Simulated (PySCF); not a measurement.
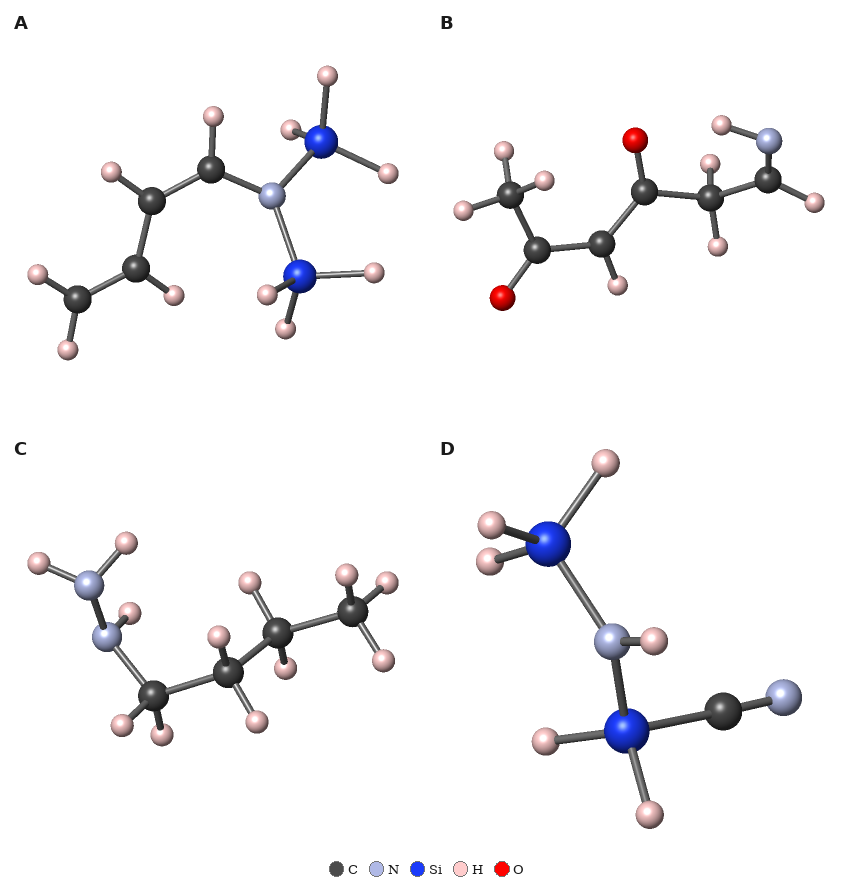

Simulated data, not a measurement (program: PySCF).

### Match each picture to its SMILES.
(1) CCCCNN
(2) [H]/N=C\C/C([O-])=C/C(C)=O
(3) C=C/C=C\N([SiH3])[SiH3]
(4) N#C[SiH2]N[SiH3]

A is (3), B is (2), C is (1), D is (4).

Time and hardware: 4 timed runs behind this (inputs of 11 to 18 atoms) took 48 s to 8.7 min of wall time each, on one thread of various Intel Xeon processors. The hosts were shared, so the times are rough.
